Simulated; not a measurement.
# The band structure of honeycomb ZnO 5 layers in an electric field

Honeycomb ZnO 5 layers, with a = 3.380 Å in the plane. Computed with PBE (a plane-wave cutoff of 420 eV and 18 × 18 × 1 k-points). The field stands at right angles to the layer. Each panel has its zero at its own valence-band top.

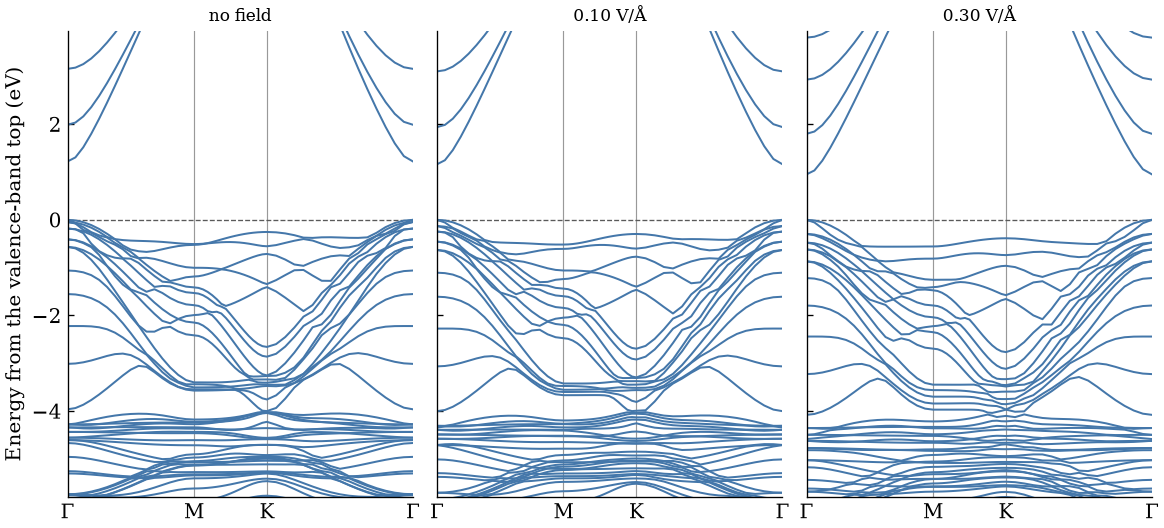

| field | gap on the path (eV) | smallest vertical gap (eV) | valence top | conduction bottom |
| --- | --- | --- | --- | --- |
| no field | 1.22 | 1.22 | Γ | Γ |
| 0.10 V/Å | 1.16 | 1.16 | Γ | Γ |
| 0.30 V/Å | 0.95 | 0.95 | Γ | Γ |

The gap on this path is largest with no field, 1.22 eV, and smallest with 0.30 V/Å, 0.95 eV. PBE as a rule gives too small a gap, so the measured one is probably larger.

What the underlying runs cost (PBE-D3(BJ), ZnO, 10 atoms, k-mesh 18×18×1, cutoff 420 eV), all on 4 threads of Arm Neoverse V1, shared host:

| run | runs | wall time |
| --- | --- | --- |
| SCF, bands and DOS | 1 | 34 s |
| SCF and bands | 2 | 38 to 39 s each |
